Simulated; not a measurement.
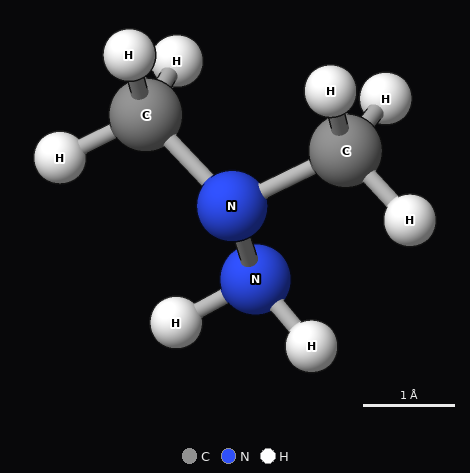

Fig. 1: The starting structure (ball-and-stick view, seen at a tilt).

**Run report: C$_{2}$H$_{8}$N$_{2}$ (charge +1), geometry relaxation**

- system: C$_{2}$H$_{8}$N$_{2}$, charge +1, multiplicity 2
- method: B3LYP/def2-SVP, UKS

The geometry comes from this level: PBE0-D4/def2-TZVP.

### Output
```
The last accepted step is kept in runs//last_step.txt (removed where the run ends without a failure and the disk answers)
Functional definition: B3LYP
  name "B3LYP"
  parameter a0 = 0.2
  parameter ax = 0.72
  parameter ac = 0.81
  exchange = (1 - a0 - ax)*slater_x + ax*b88_x + a0*exact_x
  correlation = (1 - ac)*vwn_rpa_c + ac*lyp_c
1097 factors; integrals over basis functions are off by at most 2.9e-4 eV
mean field evaluation 1: about -5160.8651 eV, gradient 4.7e1 eV
mean field evaluation 2: about -5158.5284 eV, gradient 5.2e1 eV
mean field evaluation 4: about -5171.5011 eV, gradient 3.1e0 eV
mean field evaluation 8: about -5171.5742 eV, gradient 1.0e-1 eV
mean field evaluation 16: about -5171.5742 eV, gradient 9.0e-5 eV
mean field -5171.57422695 eV, -190.0518474216 hartree, gradient 3.3e-5 eV, S^2 0.753714; 0 other end points of the search recorded, 0 dependent functions left out
the calculation of the forces begins
reference -5171.57445349 eV, -190.0518557469 hartree; 17, 16 occupied and 79, 80 virtual orbitals, 1097 factors
relax step   1: F+E_penalty+E_count = -5171.57422695 eV  Δ(F+E_penalty+E_count) = +0.000e0 eV  max|allowed force component| = 4.291e0 eV/Å  Δτ_max = 0.0000 Å  (30 SCF iters, accepted)
these checks for a lower state are left out or cut short: starts, cluster_reference, orbital_swaps, neighbouring_geometries, increment
1097 factors; integrals over basis functions are off by at most 2.9e-4 eV
mean field -5172.30462523 eV, -190.0786890631 hartree, gradient 1.6e-5 eV, S^2 0.753665; 0 other end points of the search recorded, 0 dependent functions left out
the calculation of the forces begins
reference -5172.30485523 eV, -190.0786975156 hartree; 17, 16 occupied and 79, 80 virtual orbitals, 1097 factors
relax step   2: F+E_penalty+E_count = -5172.30462523 eV  Δ(F+E_penalty+E_count) = -7.304e-1 eV  max|allowed force component| = 2.274e0 eV/Å  Δτ_max = 0.1967 Å  (36 SCF iters, accepted)
these checks for a lower state are left out or cut short: starts, cluster_reference, orbital_swaps, neighbouring_geometries, increment
1097 factors; integrals over basis functions are off by at most 2.7e-4 eV
mean field evaluation 32: about -5172.5506 eV, gradient 8.4e-6 eV
mean field -5172.55058057 eV, -190.0877277551 hartree, gradient 8.9e-6 eV, S^2 0.753380; 0 other end points of the search recorded, 0 dependent functions left out
the calculation of the forces begins
reference -5172.55081119 eV, -190.0877362305 hartree; 17, 16 occupied and 79, 80 virtual orbitals, 1097 factors
relax step   3: F+E_penalty+E_count = -5172.55058057 eV  Δ(F+E_penalty+E_count) = -2.460e-1 eV  max|allowed force component| = 7.220e-1 eV/Å  Δτ_max = 0.0797 Å  (32 SCF iters, accepted)
these checks for a lower state are left out or cut short: starts, cluster_reference, orbital_swaps, neighbouring_geometries, increment
1097 factors; integrals over basis functions are off by at most 2.8e-4 eV
mean field -5172.61540513 eV, -190.0901100137 hartree, gradient 2.5e-5 eV, S^2 0.753435; 0 other end points of the search recorded, 0 dependent functions left out
the calculation of the forces begins
reference -5172.61563835 eV, -190.0901185846 hartree; 17, 16 occupied and 79, 80 virtual orbitals, 1097 factors
relax step   4: F+E_penalty+E_count = -5172.61540513 eV  Δ(F+E_penalty+E_count) = -6.482e-2 eV  max|allowed force component| = 5.998e-1 eV/Å  Δτ_max = 0.0705 Å  (30 SCF iters, accepted)
these checks for a lower state are left out or cut short: starts, cluster_reference, orbital_swaps, neighbouring_geometries, increment
1097 factors; integrals over basis functions are off by at most 2.8e-4 eV
mean field -5172.61624842 eV, -190.0901410042 hartree, gradient 2.8e-5 eV, S^2 0.753551; 0 other end points of the search recorded, 0 dependent functions left out
the calculation of the forces begins
reference -5172.61648440 eV, -190.0901496761 hartree; 17, 16 occupied and 79, 80 virtual orbitals, 1097 factors
relax step   5: F+E_penalty+E_count = -5172.61624842 eV  Δ(F+E_penalty+E_count) = -8.433e-4 eV  max|allowed force component| = 1.935e-1 eV/Å  Δτ_max = 0.1481 Å  (29 SCF iters, accepted)
these checks for a lower state are left out or cut short: starts, cluster_reference, orbital_swaps, neighbouring_geometries, increment
1097 factors; integrals over basis functions are off by at most 2.8e-4 eV
mean field -5172.63756273 eV, -190.0909242908 hartree, gradient 2.4e-5 eV, S^2 0.753555; 0 other end points of the search recorded, 0 dependent functions left out
the calculation of the forces begins
reference -5172.63779762 eV, -190.0909329228 hartree; 17, 16 occupied and 79, 80 virtual orbitals, 1097 factors
relax step   6: F+E_penalty+E_count = -5172.63756273 eV  Δ(F+E_penalty+E_count) = -2.131e-2 eV  max|allowed force component| = 9.655e-2 eV/Å  Δτ_max = 0.0828 Å  (31 SCF iters, accepted)
these checks for a lower state are left out or cut short: starts, cluster_reference, orbital_swaps, neighbouring_geometries, increment
1097 factors; integrals over basis functions are off by at most 2.7e-4 eV
mean field -5172.63836436 eV, -190.0909537499 hartree, gradient 1.8e-5 eV, S^2 0.753564; 0 other end points of the search recorded, 0 dependent functions left out
the calculation of the forces begins
reference -5172.63859908 eV, -190.0909623759 hartree; 17, 16 occupied and 79, 80 virtual orbitals, 1097 factors
relax step   7: F+E_penalty+E_count = -5172.63836436 eV  Δ(F+E_penalty+E_count) = -8.016e-4 eV  max|allowed force component| = 1.084e-2 eV/Å  Δτ_max = 0.0107 Å  (26 SCF iters, accepted)
these checks for a lower state are left out or cut short: starts, cluster_reference, orbital_swaps, neighbouring_geometries, increment
1097 factors; integrals over basis functions are off by at most 2.7e-4 eV
mean field evaluation 64: about -5172.6384 eV, gradient 2.2e-4 eV
mean field -5172.63840127 eV, -190.0909551066 hartree, gradient 1.9e-5 eV, S^2 0.753566; 0 other end points of the search recorded, 0 dependent functions left out
the calculation of the forces begins
reference -5172.63863600 eV, -190.0909637325 hartree; 17, 16 occupied and 79, 80 virtual orbitals, 1097 factors
relax step   8: F+E_penalty+E_count = -5172.63840127 eV  Δ(F+E_penalty+E_count) = -3.692e-5 eV  max|allowed force component| = 4.371e-3 eV/Å  Δτ_max = 0.0049 Å  (24 SCF iters, accepted)
```

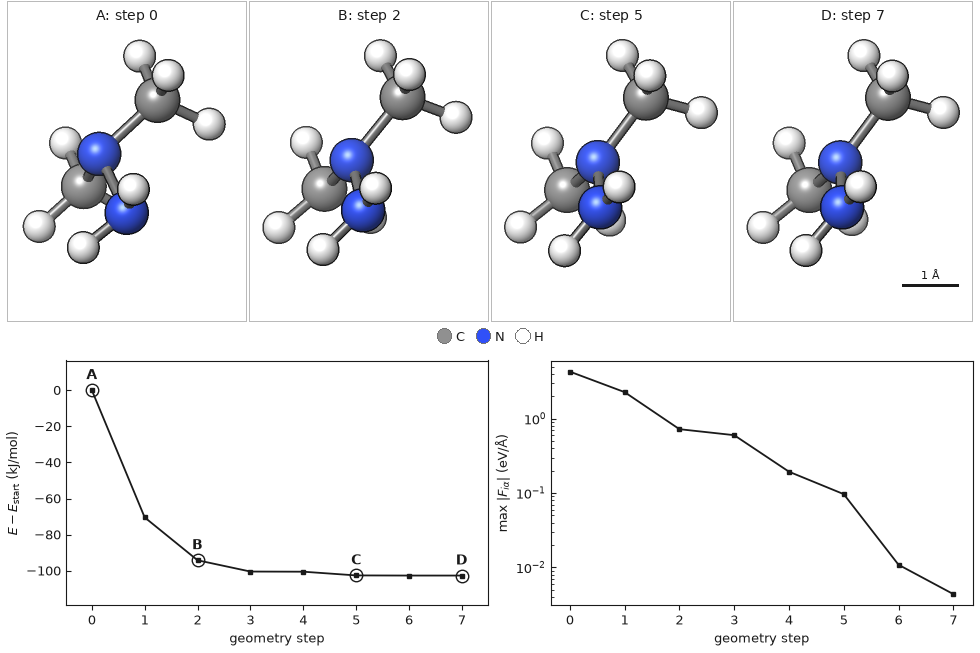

Fig. 2: Frames of the relaxation (ball-and-stick view, seen at a tilt) above the curves, on which the letters mark them (the first geometry is step 0 here and step 1 in the log).

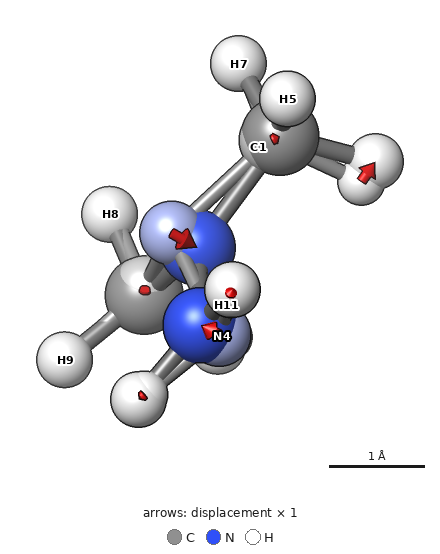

Fig. 3: Start (faint) and end (solid) with the displacements as red arrows, at true length (ball-and-stick view, seen at a tilt). The two geometries are laid on each other by the best rigid fit. The energy falls by 102.7 kJ/mol in 7 geometry steps. Largest force component: 4.3 eV/Å at the start, 0.0044 eV/Å at the end. N2 moves most after the best rigid fit: 0.33 Å. By element the largest moves are N 0.33 Å, H 0.26 Å, C 0.09 Å. Among the contacts that change: N2–N4 1.451 → 1.325 Å, C1–N2 1.445 → 1.459 Å, C1–H5 1.093 → 1.099 Å. Among the angles that change: H11–N4–H12 104.1° → 118.7°, N2–N4–H11 105.1° → 117.8°, C1–N2–N4 106.9° → 118.2°. (Atoms are counted from 1 in the order of the input.)

```
1097 factors; integrals over basis functions are off by at most 2.7e-4 eV
mean field -5172.63840127 eV, -190.0909551066 hartree, gradient 1.9e-5 eV, S^2 0.753566; 1 other end points of the search recorded, 0 dependent functions left out
the calculation of the forces begins
reference -5172.63863600 eV, -190.0909637325 hartree; 17, 16 occupied and 79, 80 virtual orbitals, 1097 factors
Total energy: -5172.63863600 eV, -190.0909637325 hartree
Atom 0 at    -0.628171     1.074896    -0.607207 Å, force    -0.000216    -0.004371     0.001126 eV/Å
Atom 1 at     0.027526    -0.136402    -0.127140 Å, force     0.000778     0.000923     0.000049 eV/Å
Atom 2 at     0.971596    -0.085147     0.983606 Å, force    -0.003538    -0.002024    -0.002196 eV/Å
Atom 3 at    -0.510767    -1.306104    -0.438799 Å, force     0.001029     0.002482     0.000685 eV/Å
Atom 4 at    -1.054822     0.897918    -1.604518 Å, force    -0.000792     0.000232    -0.000271 eV/Å
Atom 5 at    -1.429010     1.376754     0.090699 Å, force    -0.000109     0.000432     0.001056 eV/Å
Atom 6 at     0.118901     1.876598    -0.669572 Å, force     0.001220     0.000869    -0.000679 eV/Å
Atom 7 at     1.636406     0.776170     0.839040 Å, force     0.001268     0.000816    -0.000607 eV/Å
Atom 8 at     1.570725    -1.006280     1.006791 Å, force     0.000184    -0.000476     0.000698 eV/Å
Atom 9 at     0.429830     0.029209     1.939088 Å, force    -0.000592     0.000792     0.000562 eV/Å
Atom 10 at    -1.119222    -1.347723    -1.255965 Å, force     0.001208    -0.000395     0.000599 eV/Å
Atom 11 at    -0.012992    -2.149881    -0.156015 Å, force    -0.000439     0.000719    -0.001022 eV/Å
Dipole moment:    -0.051645    -0.258594    -0.136641 e Å
```

### Trajectory as extended XYZ (Å, eV, eV/Å), 8 frames, from step=1 to step=8
```
12
Properties=species:S:1:pos:R:3:forces:R:3 step=1 energy=-5171.57423
C    -0.5497    1.0261   -0.5905    0.0315   1.2082  -1.4632
N     0.2544   -0.1531   -0.3666   -4.2915  -1.7874   3.0097
C     0.9464   -0.0581    0.8981    1.8630  -0.1190   0.3531
N    -0.6615   -1.2741   -0.2627    3.0884   1.3540  -2.1268
H    -1.0587    0.9502   -1.5552   -0.1575   0.0181  -0.2250
H    -1.3105    1.1704    0.1943    0.1651  -0.2032   0.1350
H     0.1036    1.8994   -0.6241    0.1390   0.2105  -0.0007
H     1.6106    0.8073    0.8744    0.1507   0.2011   0.0104
H     1.5612   -0.9492    1.0520    0.1569  -0.2096   0.0882
H     0.2530    0.0379    1.7498   -0.1913   0.0540  -0.2190
H    -1.0816   -1.3604   -1.1854   -0.9425  -0.0250  -0.2433
H    -0.0671   -2.0963   -0.1840   -0.0119  -0.7019   0.6815
12
Properties=species:S:1:pos:R:3:forces:R:3 step=2 energy=-5172.30462
C    -0.5927    1.0793   -0.6164    0.0455  -0.1657  -0.1038
N     0.1199   -0.1416   -0.2235   -1.9148  -2.0286   0.4485
C     0.9888   -0.0670    0.9567   -0.0049  -0.1308  -0.1565
N    -0.6468   -1.3444   -0.3293    2.2406   2.2743  -0.5915
H    -1.0712    0.9631   -1.5990    0.0191  -0.1195   0.0023
H    -1.3635    1.2784    0.1475   -0.0454   0.1089  -0.0149
H     0.1094    1.9214   -0.6594    0.0983  -0.0759   0.0499
H     1.6525    0.8028    0.8746   -0.0630   0.0408  -0.1109
H     1.6005   -0.9744    1.0596   -0.0666  -0.0576  -0.0834
H     0.3415    0.0432    1.8432    0.0649   0.0287   0.0950
H    -1.0983   -1.3970   -1.2503   -0.2601   0.1155   0.1570
H    -0.0401   -2.1637   -0.2038   -0.1135   0.0099   0.3081
12
Properties=species:S:1:pos:R:3:forces:R:3 step=3 energy=-5172.55058
C    -0.6021    1.0761   -0.6188    0.0604  -0.3506   0.1510
N     0.0926   -0.1479   -0.2007   -0.5827  -0.3361   0.3427
C     0.9869   -0.0759    0.9616   -0.3096  -0.0835  -0.2189
N    -0.5871   -1.2992   -0.3566    0.7220   0.2831  -0.5238
H    -1.0636    0.9348   -1.6039    0.0195   0.0009  -0.0777
H    -1.3808    1.2899    0.1311   -0.0840   0.1465  -0.0193
H     0.1223    1.8925   -0.6440    0.0918   0.1376  -0.0760
H     1.6263    0.8020    0.8510    0.1585   0.0895  -0.0101
H     1.5895   -0.9894    1.0360    0.0660  -0.0331  -0.0317
H     0.3575    0.0304    1.8599    0.0823   0.0258   0.1463
H    -1.1041   -1.3701   -1.2361   -0.2318   0.1472   0.0390
H    -0.0374   -2.1431   -0.1795    0.0077  -0.0272   0.2785
12
Properties=species:S:1:pos:R:3:forces:R:3 step=4 energy=-5172.61540
C    -0.6161    1.0774   -0.6175    0.0390  -0.2612   0.1179
N     0.0592   -0.1453   -0.1655    0.0315   0.5261   0.3529
C     0.9837   -0.0826    0.9733   -0.2369  -0.0626  -0.1560
N    -0.5530   -1.2934   -0.3870   -0.0107  -0.5998  -0.4201
H    -1.0385    0.9164   -1.6191    0.0114   0.0316  -0.0185
H    -1.4236    1.3314    0.0935    0.0263   0.0323  -0.0507
H     0.1204    1.8864   -0.6436    0.0310   0.0743  -0.0503
H     1.6222    0.7975    0.8488    0.0890   0.0324   0.0073
H     1.5960   -0.9946    1.0018    0.0351   0.0147   0.0049
H     0.4026    0.0081    1.9093    0.0645   0.0050  -0.0131
H    -1.1205   -1.3563   -1.2373   -0.0313   0.0965   0.1203
H    -0.0324   -2.1450   -0.1568   -0.0488   0.1106   0.1053
12
Properties=species:S:1:pos:R:3:forces:R:3 step=5 energy=-5172.61625
C    -0.6148    1.0772   -0.6197   -0.0642  -0.0830   0.1293
N     0.0683   -0.1307   -0.1640    0.0990   0.1671   0.0220
C     0.9855   -0.0833    0.9717   -0.1623  -0.0115   0.0311
N    -0.4497   -1.2965   -0.4932   -0.1034  -0.0908   0.0343
H    -1.0300    0.9162   -1.6253    0.0346   0.0127   0.0140
H    -1.4324    1.3106    0.0900    0.0619   0.1038  -0.1096
H     0.1082    1.9032   -0.6456   -0.0459  -0.0124  -0.0024
H     1.6305    0.7994    0.8679   -0.0149  -0.0359   0.0292
H     1.6029   -0.9932    0.9933    0.0027   0.0365  -0.0173
H     0.3915   -0.0118    1.9038    0.1595   0.0334  -0.0134
H    -1.1838   -1.3439   -1.1899   -0.1191   0.0388  -0.1935
H    -0.0763   -2.1471   -0.0889    0.1521  -0.1588   0.0763
12
Properties=species:S:1:pos:R:3:forces:R:3 step=6 energy=-5172.63756
C    -0.6269    1.0749   -0.6104    0.0404  -0.0062  -0.0512
N     0.0343   -0.1360   -0.1337   -0.0147   0.0655   0.0635
C     0.9744   -0.0862    0.9820    0.0448  -0.0097  -0.0465
N    -0.5106   -1.3041   -0.4376    0.0173   0.0965   0.0523
H    -1.0460    0.8982   -1.6119    0.0117   0.0147   0.0198
H    -1.4347    1.3675    0.0821   -0.0173  -0.0022   0.0271
H     0.1139    1.8843   -0.6641   -0.0121  -0.0362  -0.0014
H     1.6356    0.7808    0.8485   -0.0224  -0.0287  -0.0115
H     1.5786   -1.0052    0.9984   -0.0048   0.0264   0.0034
H     0.4301    0.0157    1.9364   -0.0260   0.0044   0.0181
H    -1.1280   -1.3435   -1.2454   -0.0448  -0.0361  -0.0729
H    -0.0207   -2.1464   -0.1445    0.0279  -0.0884  -0.0007
12
Properties=species:S:1:pos:R:3:forces:R:3 step=7 energy=-5172.63836
C    -0.6278    1.0748   -0.6082    0.0054  -0.0030   0.0029
N     0.0282   -0.1363   -0.1277    0.0038   0.0108   0.0038
C     0.9724   -0.0856    0.9831   -0.0028   0.0030  -0.0053
N    -0.5117   -1.3055   -0.4374   -0.0005   0.0030   0.0014
H    -1.0508    0.8988   -1.6072   -0.0028  -0.0025  -0.0005
H    -1.4311    1.3744    0.0877   -0.0039   0.0015   0.0021
H     0.1179    1.8779   -0.6673    0.0046   0.0006   0.0006
H     1.6352    0.7776    0.8411    0.0007   0.0033  -0.0031
H     1.5742   -1.0050    1.0036   -0.0016  -0.0034   0.0007
H     0.4304    0.0249    1.9387   -0.0016  -0.0001   0.0044
H    -1.1216   -1.3468   -1.2533   -0.0006  -0.0066  -0.0033
H    -0.0151   -2.1492   -0.1530   -0.0008  -0.0068  -0.0037
12
Properties=species:S:1:pos:R:3:forces:R:3 step=8 energy=-5172.63840
C    -0.6282    1.0749   -0.6072   -0.0002  -0.0044   0.0011
N     0.0275   -0.1364   -0.1271    0.0008   0.0009   0.0000
C     0.9716   -0.0851    0.9836   -0.0035  -0.0020  -0.0022
N    -0.5108   -1.3061   -0.4388    0.0010   0.0025   0.0007
H    -1.0548    0.8979   -1.6045   -0.0008   0.0002  -0.0003
H    -1.4290    1.3768    0.0907   -0.0001   0.0004   0.0011
H     0.1189    1.8766   -0.6696    0.0012   0.0009  -0.0007
H     1.6364    0.7762    0.8390    0.0013   0.0008  -0.0006
H     1.5707   -1.0063    1.0068    0.0002  -0.0005   0.0007
H     0.4298    0.0292    1.9391   -0.0006   0.0008   0.0006
H    -1.1192   -1.3477   -1.2560    0.0012  -0.0004   0.0006
H    -0.0130   -2.1499   -0.1560   -0.0004   0.0007  -0.0010
```

This output came from the following input.

### The input
```yaml
crystal:
  periodic: [false, false, false]
  atoms:
    - {symbol: C, position_ang: [-0.549700, 1.026070, -0.590450]}
    - {symbol: N, position_ang: [0.254390, -0.153100, -0.366640]}
    - {symbol: C, position_ang: [0.946400, -0.058140, 0.898070]}
    - {symbol: N, position_ang: [-0.661470, -1.274130, -0.262710]}
    - {symbol: H, position_ang: [-1.058670, 0.950230, -1.555230]}
    - {symbol: H, position_ang: [-1.310520, 1.170400, 0.194300]}
    - {symbol: H, position_ang: [0.103620, 1.899360, -0.624140]}
    - {symbol: H, position_ang: [1.610560, 0.807290, 0.874430]}
    - {symbol: H, position_ang: [1.561150, -0.949160, 1.052020]}
    - {symbol: H, position_ang: [0.253000, 0.037910, 1.749780]}
    - {symbol: H, position_ang: [-1.081640, -1.360410, -1.185440]}
    - {symbol: H, position_ang: [-0.067120, -2.096310, -0.183980]}
basis:
  gaussian: {orbitals: def2-SVP}
hamiltonian: {xc: {name: B3LYP}}
total_charge: 1
relax: {}
magnetization: {spin_polarized: true, initial_magnetization: 1}
```

Launch command:
```bash
dft run input.yaml --threads 1 --pin off --max-ram 3480MiB --events-out events.jsonl --progress --plain --runs-dir runs
```

### Summary

| quantity | value |
| --- | --- |
| outcome | converged |
| total energy | −190.090964 hartree |
| basis functions | 96 |
| largest force | 0.005 eV/Å |
| ⟨S²⟩ | 0.754 |
| SCF solution under orbital rotations | stable |
| hardware | 1 thread of AMD EPYC (Zen 5), 24 GiB of memory available, shared host |
| wall time | 20 s |
| peak memory | 0.26 GiB |
